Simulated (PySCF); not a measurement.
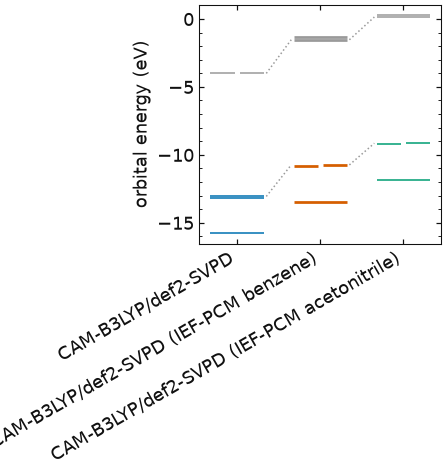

Frontier orbital energies of C₆H₈N⁺, SMILES [NH3+]c1ccccc1 at one geometry, PySCF, at a PBE0-D3(BJ)/def2-SVP geometry (no frequency check). Empty levels are grey, levels within 0.1 eV stand side by side; all columns show the same few orbitals around the gap. Dotted lines join the HOMOs and the LUMOs.

> Compare the HOMO-LUMO separations.

The separation grows from 9.06 eV (CAM-B3LYP/def2-SVPD) to 9.29 eV (CAM-B3LYP/def2-SVPD (IEF-PCM acetonitrile)).

```
                                     level  HOMO (eV)  LUMO (eV)  separation (eV)
                       CAM-B3LYP/def2-SVPD     −13.06      −4.01             9.06
     CAM-B3LYP/def2-SVPD (IEF-PCM benzene)     −10.74      −1.53             9.21
CAM-B3LYP/def2-SVPD (IEF-PCM acetonitrile)      −9.15       0.14             9.29
```

Limits of at least one run: empty levels above zero depend strongly on the basis.

Timing: of two timed runs behind this (TDDFT CAM-B3LYP/def2-SVPD; inputs of 15 atoms), the shorter took 28 s of wall time and the longer 34 s, on one thread (processor not recorded).
